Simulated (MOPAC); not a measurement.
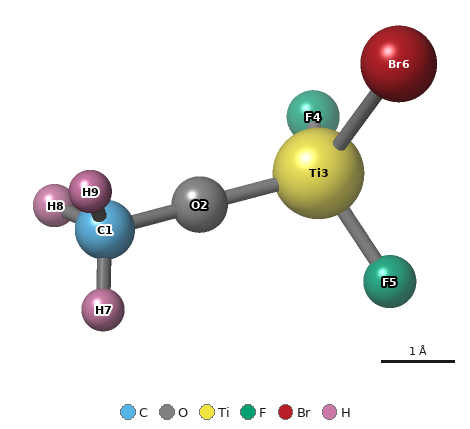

*The structure (ball-and-stick view, seen at a tilt; atoms are numbered from 1 in the order of the input). Sticks mark near contacts.*

Bond lengths as drawn: Br–Ti 2.43 Å, C–H 1.12 Å, C–O 1.42 Å, F–Ti 1.80 Å and O–Ti 1.78 Å.

Run report: CH3BrF2OTi, frequency calculation (part 1 of 2)

- system: CH3BrF2OTi, SMILES C[O][Ti]([F])([F])[Br]
- method: PM6-D3H4, closed shell, dispersion D3H4 (MOPAC 23.2.5)

The geometry was optimised with PM6-D3H4.

### Input file (input.mop)
```
PM6-D3H4 THERMO(298,398,100) FORCE AUX(PRECISION=9) THREADS=1
frequencies of CH3BrF2OTi

C 0.206084 1 -1.547626 1 0.803925 1
O 0.091438 1 -0.329341 1 0.084611 1
Ti -0.048189 1 1.194327 1 -0.822205 1
F -0.894462 1 0.877452 1 -2.383441 1
F 1.604180 1 1.818791 1 -1.188020 1
Br -1.272940 1 2.916573 1 0.387319 1
H 1.296479 1 -1.751082 1 0.945124 1
H -0.283031 1 -2.344832 1 0.191175 1
H -0.314442 1 -1.406752 1 1.783316 1
```

Command:
```bash
mopac input.mop
```

### Output
```
MOPAC v23.2.5
PM6-D3H4 CALCULATION RESULTS

 *  PM6-D3H4   - CORRECT DISPERSION AND HYDROGEN BOND TERMS USING THE D3H4 METHOD
 *  FORCE      - FORCE CALCULATION SPECIFIED
 *  THREADS=1  - MULTI-THREADING NOT USED
 *  AUX        - OUTPUT AUXILIARY INFORMATION
 *  THERMO     - THERMODYNAMIC QUANTITIES TO BE CALCULATED
PM6-D3H4 THERMO(298,398,100) FORCE AUX(PRECISION=9) THREADS=1
 frequencies of CH3BrF2OTi

   ATOM   CHEMICAL          X               Y               Z
  NUMBER   SYMBOL      (ANGSTROMS)     (ANGSTROMS)     (ANGSTROMS)

     1       C          0.20608400  *  -1.54762600  *   0.80392500  *
     2       O          0.09143800  *  -0.32934100  *   0.08461100  *
     3      Ti         -0.04818900  *   1.19432700  *  -0.82220500  *
     4       F         -0.89446200  *   0.87745200  *  -2.38344100  *
     5       F          1.60418000  *   1.81879100  *  -1.18802000  *
     6      Br         -1.27294000  *   2.91657300  *   0.38731900  *
     7       H          1.29647900  *  -1.75108200  *   0.94512400  *
     8       H         -0.28303100  *  -2.34483200  *   0.19117500  *
     9       H         -0.31444200  *  -1.40675200  *   1.78331600  *

          CARTESIAN COORDINATES

    NO.       ATOM           X           Y           Z

     1         C          0.2061     -1.5476      0.8039
     2         O          0.0914     -0.3293      0.0846
     3        Ti         -0.0482      1.1943     -0.8222
     4         F         -0.8945      0.8775     -2.3834
     5         F          1.6042      1.8188     -1.1880
     6        Br         -1.2729      2.9166      0.3873
     7         H          1.2965     -1.7511      0.9451
     8         H         -0.2830     -2.3448      0.1912
     9         H         -0.3144     -1.4068      1.7833

           Empirical Formula: C H3 O Ti F2 Br  =     9 atoms

      MOLECULAR POINT GROUP   :   Cs

      RHF CALCULATION, NO. OF DOUBLY OCCUPIED LEVELS = 19

          HEAT OF FORMATION =    -288.583671 KCALS/MOLE

          CARTESIAN COORDINATE DERIVATIVES

   NUMBER  ATOM         X            Y            Z

     1       C      0.002066    -0.005668    -0.000968
     2       O     -0.005022     0.010938     0.012715
     3      Ti     -0.008948     0.008027     0.024388
     4       F      0.000108     0.004040    -0.023171
     5       F      0.019984    -0.013234     0.008903
     6      Br     -0.003202    -0.000240    -0.015974
     7       H     -0.011050     0.006517     0.007985
     8       H     -0.004149    -0.006612    -0.019923
     9       H      0.010212    -0.003767     0.006044

 DIPOLE           X         Y         Z       TOTAL
 POINT-CHG.    -6.017    -0.191    -0.004     6.020
 HYBRID         0.910     0.239     0.009     0.941
 SUM           -5.108     0.049     0.005     5.108

          GRADIENT NORM =   0.05828

          TIME FOR SCF CALCULATION =    0.01

          TIME FOR DERIVATIVES     =    0.00

          MOLECULAR WEIGHT =  196.83

          ROTATIONAL CONSTANTS IN CM(-1)

          A =    0.06588385   B =    0.03186148   C =    0.02723707

           PRINCIPAL MOMENTS OF INERTIA IN UNITS OF 10**(-40)*GRAM-CM**2

          A =      424.8804   B =      878.5767   C =     1027.7446

          ORIENTATION OF MOLECULE IN FORCE CALCULATION

    NO.       ATOM         X         Y         Z

     1          C      -3.3089    0.7316    0.0277
     2          O      -1.8895    0.7316    0.0277
     3         Ti      -0.1109    0.7390    0.0277
     4          F       0.4767    1.5623    1.5214
     5          F       0.4770    1.6685   -1.4021
     6         Br       0.8533   -1.4954   -0.0557
     7          H      -3.6431    1.2992   -0.8758
     8          H      -3.6431    1.2303    0.9711
     9          H      -3.6423   -0.3348   -0.0120

    FIRST DERIVATIVES WILL BE USED IN THE CALCULATION OF SECOND DERIVATIVES

          ESTIMATED TIME TO COMPLETE CALCULATION =        0.84 SECONDS

    FOR POINT-GROUP Cs   THERE ARE   2 UNIQUE SYMMETRY FUNCTIONS.

 STEP:   1 TIME =     0.02 SECS, INTEGRAL =      0.02 TIME LEFT: 172799.97
 STEP:   2 TIME =     0.01 SECS, INTEGRAL =      0.03 TIME LEFT: 172799.96
 STEP:   3 TIME =     0.01 SECS, INTEGRAL =      0.04 TIME LEFT: 172799.95
 STEP:   4 TIME =     0.02 SECS, INTEGRAL =      0.05 TIME LEFT: 172799.93
 STEP:   5 TIME =     0.02 SECS, INTEGRAL =      0.07 TIME LEFT: 172799.91
 STEP:   6 TIME =     0.02 SECS, INTEGRAL =      0.09 TIME LEFT: 172799.90
 STEP:   7 TIME =     0.02 SECS, INTEGRAL =      0.10 TIME LEFT: 172799.88
 STEP:   8 TIME =     0.02 SECS, INTEGRAL =      0.12 TIME LEFT: 172799.87
 STEP:   9 TIME =     0.01 SECS, INTEGRAL =      0.13 TIME LEFT: 172799.86
 STEP:  10 TIME =     0.02 SECS, INTEGRAL =      0.14 TIME LEFT: 172799.84
 STEP:  11 TIME =     0.01 SECS, INTEGRAL =      0.16 TIME LEFT: 172799.83
 STEP:  12 TIME =     0.02 SECS, INTEGRAL =      0.17 TIME LEFT: 172799.81
 STEP:  13                       INTEGRAL =      0.17 TIME LEFT: 172799.81
 STEP:  14                       INTEGRAL =      0.17 TIME LEFT: 172799.81
 STEP:  15                       INTEGRAL =      0.17 TIME LEFT: 172799.81
 STEP:  16 TIME =     0.02 SECS, INTEGRAL =      0.19 TIME LEFT: 172799.80
 STEP:  17 TIME =     0.01 SECS, INTEGRAL =      0.20 TIME LEFT: 172799.79
 STEP:  18 TIME =     0.01 SECS, INTEGRAL =      0.21 TIME LEFT: 172799.77
 STEP:  19 TIME =     0.02 SECS, INTEGRAL =      0.23 TIME LEFT: 172799.76
 STEP:  20 TIME =     0.01 SECS, INTEGRAL =      0.24 TIME LEFT: 172799.75
 STEP:  21 TIME =     0.01 SECS, INTEGRAL =      0.25 TIME LEFT: 172799.73
 STEP:  22                       INTEGRAL =      0.25 TIME LEFT: 172799.73
 STEP:  23                       INTEGRAL =      0.25 TIME LEFT: 172799.73
 STEP:  24                       INTEGRAL =      0.25 TIME LEFT: 172799.73
 STEP:  25 TIME =     0.02 SECS, INTEGRAL =      0.27 TIME LEFT: 172799.72
 STEP:  26 TIME =     0.02 SECS, INTEGRAL =      0.28 TIME LEFT: 172799.70
 STEP:  27 TIME =     0.01 SECS, INTEGRAL =      0.29 TIME LEFT: 172799.69

(To convert to Hartree/Bohr^2, multiply by (10^(-21) x N x a0^2)/(4.184 x 627.51) =  0.0642)

           FORCE MATRIX IN MILLIDYNES/ANGSTROM

                  C  1       O  2      Ti  3       F  4       F  5      Br  6
 ------------------------------------------------------------------------------
     C    1  10.890631
     O    2   3.989340   8.904534
    Ti    3   0.608782   3.261640   8.144796
     F    4   0.038352   0.180616   3.522772   3.650921
     F    5   0.038383   0.180923   3.520245   0.166606   3.650921
    Br    6   0.033657   0.112035   1.177078   0.092370   0.092239   1.298306
     H    7   3.276015   0.759688   0.086371   0.006580   0.011052   0.005690
     H    8   3.276249   0.759546   0.086352   0.011070   0.006543   0.005694
     H    9   3.275146   0.759749   0.085130   0.006487   0.006499   0.007656

                  H  7       H  8       H  9
 ------------------------------------------
     H    7   4.177528
     H    8   0.535467   4.177528
     H    9   0.536150   0.536197   4.177837

          HEAT OF FORMATION =    -288.583671 KCALS/MOLE

          ZERO POINT ENERGY      27.032 KCAL/MOL

           NORMAL COORDINATE ANALYSIS (Total motion = 1 Angstrom)

   Root No.       1         2         3         4         5         6         7         8

                 1 A'      1 A"      2 A"      3 A"      2 A'      3 A'      4 A'      4 A"

                  60.3      77.3      91.5     103.1     125.3     152.3     246.4     291.5

           1   -0.0370    0.0000   -0.0000    0.0000    0.0351   -0.0927   -0.0490   -0.0000
           2    0.1519   -0.0003    0.0003   -0.0050    0.0830   -0.0045   -0.0635    0.0027
           3    0.0057    0.0088   -0.0095    0.1343    0.0031   -0.0001   -0.0024   -0.0710
           4   -0.0368   -0.0000   -0.0000    0.0000    0.0345   -0.0900   -0.0446    0.0000
           5    0.0509    0.0000    0.0025    0.0001   -0.0175   -0.0265    0.1541   -0.0077
           6    0.0019   -0.0004   -0.0661   -0.0033   -0.0007   -0.0009    0.0058    0.2073
           7   -0.0357   -0.0000   -0.0000   -0.0000    0.0304   -0.0779   -0.0341   -0.0000
           8   -0.0343    0.0001    0.0041    0.0022   -0.0231   -0.0357    0.0816    0.0012
           9   -0.0013   -0.0020   -0.1099   -0.0596   -0.0009   -0.0013    0.0031   -0.0320
          10   -0.0312   -0.0104    0.1520   -0.1130   -0.0995    0.1418    0.0113   -0.0280
          11   -0.0500   -0.0057   -0.2770   -0.0265    0.1553    0.0676    0.0035   -0.0182
          12    0.0056    0.0052   -0.0190   -0.0006   -0.0479   -0.1503    0.0304   -0.0190
          13   -0.0312    0.0104   -0.1520    0.1130   -0.0995    0.1418    0.0113    0.0280
          14   -0.0494    0.0053    0.2776    0.0265    0.1513    0.0562    0.0058    0.0195
          15   -0.0092    0.0056    0.0018    0.0014    0.0594    0.1550   -0.0301   -0.0176
          16    0.0505   -0.0000    0.0000   -0.0000    0.0156    0.0148    0.0332   -0.0000
          17    0.0045    0.0001   -0.0032   -0.0004   -0.0721   -0.0021   -0.0679   -0.0001
          18    0.0002   -0.0030    0.0845    0.0096   -0.0027   -0.0001   -0.0025    0.0023
          19    0.0012   -0.0067   -0.0373   -0.0909    0.0740   -0.0843   -0.1346    0.1905
          20    0.1761   -0.2710   -0.0116    0.0596    0.1081    0.0010   -0.1181    0.0042
          21    0.0065   -0.1585   -0.0030    0.2091    0.0039    0.0006   -0.0040   -0.1416
          22    0.0012    0.0066    0.0373    0.0910    0.0740   -0.0842   -0.1346   -0.1905
          23    0.1761    0.2821    0.0117   -0.0749    0.1081    0.0010   -0.1180    0.0064
          24    0.0066   -0.1378   -0.0022    0.2041    0.0041   -0.0004   -0.0048   -0.1414
          25   -0.1135    0.0001    0.0000    0.0000   -0.0423   -0.1093    0.1241   -0.0000
          26    0.1761   -0.0124   -0.0007   -0.0033    0.1076    0.0012   -0.1185    0.0051
          27    0.0066    0.3315    0.0185    0.0895    0.0040    0.0001   -0.0045   -0.1356

   Root No.       9        10        11        12        13        14        15        16

                 5 A'      6 A'      7 A'      5 A"      6 A"      8 A'      9 A'      7 A"

                 315.9     570.2     672.8     692.9    1110.5    1111.5    1175.3    1320.8

           1    0.0312    0.1690   -0.1011    0.0000   -0.0000    0.0010   -0.3687   -0.0000
           2   -0.0632    0.0019    0.0031   -0.0002    0.0028    0.0715    0.0013    0.0017
           3   -0.0024    0.0000    0.0001    0.0077   -0.0743    0.0027    0.0001   -0.0442
           4    0.0269    0.1098   -0.0565    0.0000    0.0000   -0.0010    0.3766   -0.0000
           5    0.1823   -0.0056   -0.0066    0.0008   -0.0014   -0.0363   -0.0009    0.0001
           6    0.0068   -0.0002   -0.0002   -0.0208    0.0373   -0.0014   -0.0001   -0.0028
           7    0.0168   -0.0775    0.1093    0.0001   -0.0000    0.0000   -0.0287    0.0000
           8   -0.0791    0.0386    0.0838   -0.0088   -0.0000    0.0001    0.0004   -0.0000
           9   -0.0030    0.0015    0.0031    0.2349    0.0001    0.0000    0.0000    0.0002
          10   -0.0254   -0.0198   -0.0731   -0.1135   -0.0002    0.0001   -0.0006   -0.0000
          11    0.0028   -0.0364   -0.0976   -0.1585   -0.0003    0.0002   -0.0014   -0.0000
          12   -0.0408   -0.0634   -0.1703   -0.2944   -0.0005    0.0003   -0.0027   -0.0001
          13   -0.0254   -0.0198   -0.0730    0.1135    0.0002    0.0001   -0.0006    0.0000
          14   -0.0002   -0.0410   -0.1099    0.1801    0.0003    0.0002   -0.0016    0.0000
          15    0.0410    0.0605    0.1627   -0.2818   -0.0005   -0.0003    0.0026   -0.0001
          16   -0.0092    0.0024   -0.0007   -0.0000    0.0000   -0.0000   -0.0002   -0.0000
          17    0.0245   -0.0040   -0.0002    0.0000   -0.0000    0.0001    0.0004    0.0000
          18    0.0009   -0.0002   -0.0000   -0.0011    0.0000    0.0000    0.0000   -0.0000
          19   -0.0681    0.1621   -0.0925   -0.0096   -0.3767   -0.2083   -0.0688    0.1327
          20   -0.1235    0.0043    0.0006   -0.0026    0.0017   -0.1005    0.0221    0.2096
          21   -0.0033   -0.0028    0.0022    0.0075    0.1000   -0.0085   -0.0296    0.0754
          22   -0.0681    0.1621   -0.0925    0.0096    0.3768   -0.2083   -0.0688   -0.1326
          23   -0.1234    0.0041    0.0007    0.0021   -0.0092   -0.1009    0.0198   -0.2146
          24   -0.0059    0.0030   -0.0021    0.0077    0.0994    0.0010    0.0312    0.0596
          25    0.2272    0.1541   -0.0992   -0.0000    0.0000    0.4181   -0.0472    0.0001
          26   -0.1255    0.0004    0.0072   -0.0001   -0.0040   -0.0922   -0.0418   -0.0162
          27   -0.0047   -0.0000    0.0002    0.0041    0.1073   -0.0035   -0.0016    0.4336

   Root No.      17        18        19        20        21

                10 A'     11 A'      8 A"     12 A'     13 A'

                1321.8    1397.0    2635.9    2636.6    2800.2

           1    0.0004   -0.0452   -0.0000    0.0001   -0.0173
           2   -0.0451    0.0000    0.0020   -0.0489   -0.0001
           3   -0.0017    0.0000   -0.0539   -0.0018    0.0000
           4   -0.0006   -0.0257   -0.0000    0.0000   -0.0039
           5   -0.0029    0.0001    0.0001   -0.0018   -0.0000
           6   -0.0001    0.0000   -0.0020   -0.0001    0.0000
           7    0.0000    0.0014   -0.0000    0.0000   -0.0002
           8    0.0002   -0.0000   -0.0000    0.0000   -0.0000
           9    0.0000   -0.0000    0.0000    0.0000    0.0000
          10   -0.0000    0.0000    0.0000    0.0000    0.0000
          11   -0.0001    0.0000   -0.0000   -0.0000    0.0000
          12   -0.0000    0.0000   -0.0000   -0.0000    0.0001
          13   -0.0000    0.0000   -0.0000    0.0000    0.0000
          14   -0.0001    0.0000    0.0000   -0.0000    0.0000
          15    0.0000   -0.0000   -0.0000    0.0000   -0.0001
          16    0.0000    0.0000    0.0000   -0.0000    0.0000
          17   -0.0000   -0.0000    0.0000   -0.0000   -0.0000
          18   -0.0000   -0.0000   -0.0000   -0.0000   -0.0000
          19   -0.0771    0.2937    0.1475   -0.0775    0.0916
          20    0.3100    0.0511   -0.2441    0.0912   -0.1663
          21    0.2275   -0.0833    0.3495   -0.2068    0.2646
          22   -0.0772    0.2937   -0.1474   -0.0774    0.0915
          23    0.3262    0.0447    0.2173    0.0755   -0.1461
          24   -0.2037    0.0868    0.3668    0.2131   -0.2763
          25    0.1572    0.2928   -0.0000    0.1539    0.0918
          26   -0.0561   -0.0971    0.0016    0.4451    0.3137
          27   -0.0021   -0.0037   -0.0417    0.0166    0.0117

           MASS-WEIGHTED COORDINATE ANALYSIS (NORMAL COORDINATES)

   Root No.       1         2         3         4         5         6         7         8

                 1 A'      1 A"      2 A"      3 A"      2 A'      3 A'      4 A'      4 A"

                  60.3      77.3      91.5     103.1     125.3     152.3     246.4     291.5

           1   -0.1338    0.0000   -0.0000    0.0001    0.0850   -0.2059   -0.1407   -0.0000
           2    0.5489   -0.0020    0.0005   -0.0171    0.2008   -0.0099   -0.1824    0.0093
           3    0.0205    0.0542   -0.0147    0.4595    0.0075   -0.0002   -0.0068   -0.2478
           4   -0.1534   -0.0000   -0.0000    0.0000    0.0963   -0.2307   -0.1478    0.0002
           5    0.2123    0.0001    0.0044    0.0006   -0.0487   -0.0678    0.5108   -0.0312
           6    0.0079   -0.0028   -0.1178   -0.0130   -0.0019   -0.0024    0.0191    0.8347
           7   -0.2572   -0.0000   -0.0001   -0.0000    0.1467   -0.3455   -0.1954   -0.0000
           8   -0.2474    0.0009    0.0127    0.0152   -0.1115   -0.1583    0.4677    0.0083
           9   -0.0092   -0.0250   -0.3392   -0.4068   -0.0042   -0.0058    0.0175   -0.2228
          10   -0.1417   -0.0805    0.2954   -0.4859   -0.3026    0.3958    0.0409   -0.1228
          11   -0.2272   -0.0444   -0.5382   -0.1141    0.4722    0.1888    0.0127   -0.0797
          12    0.0252    0.0403   -0.0368   -0.0025   -0.1457   -0.4198    0.1098   -0.0833
          13   -0.1416    0.0806   -0.2954    0.4861   -0.3025    0.3959    0.0408    0.1228
          14   -0.2246    0.0412    0.5394    0.1139    0.4599    0.1570    0.0208    0.0857
          15   -0.0420    0.0434    0.0036    0.0059    0.1806    0.4327   -0.1087   -0.0772
          16    0.4709   -0.0000    0.0001   -0.0001    0.0971    0.0846    0.2457   -0.0000
          17    0.0419    0.0018   -0.0126   -0.0033   -0.4497   -0.0121   -0.5032   -0.0008
          18    0.0015   -0.0483    0.3366    0.0850   -0.0168   -0.0006   -0.0188    0.0209
          19    0.0013   -0.0119   -0.0167   -0.0901    0.0518   -0.0542   -0.1120    0.1925
          20    0.1843   -0.4824   -0.0052    0.0590    0.0757    0.0007   -0.0982    0.0043
          21    0.0068   -0.2822   -0.0013    0.2072    0.0028    0.0004   -0.0033   -0.1431
          22    0.0013    0.0118    0.0167    0.0902    0.0518   -0.0542   -0.1120   -0.1925
          23    0.1843    0.5022    0.0052   -0.0743    0.0757    0.0007   -0.0982    0.0065
          24    0.0069   -0.2453   -0.0010    0.2022    0.0028   -0.0002   -0.0040   -0.1429
          25   -0.1188    0.0001    0.0000    0.0000   -0.0296   -0.0703    0.1033   -0.0000
          26    0.1843   -0.0221   -0.0003   -0.0033    0.0754    0.0007   -0.0986    0.0051
          27    0.0069    0.5902    0.0083    0.0887    0.0028    0.0001   -0.0037   -0.1370

   Root No.       9        10        11        12        13        14        15        16

                 5 A'      6 A'      7 A'      5 A"      6 A"      8 A'      9 A'      7 A"

                 315.9     570.2     672.8     692.9    1110.5    1111.5    1175.3    1320.8
```

Run time: the MOPAC run behind this (9 atoms in its input) took 0.34 s of wall time on one thread of Arm Neoverse N1. The host was shared with other jobs.
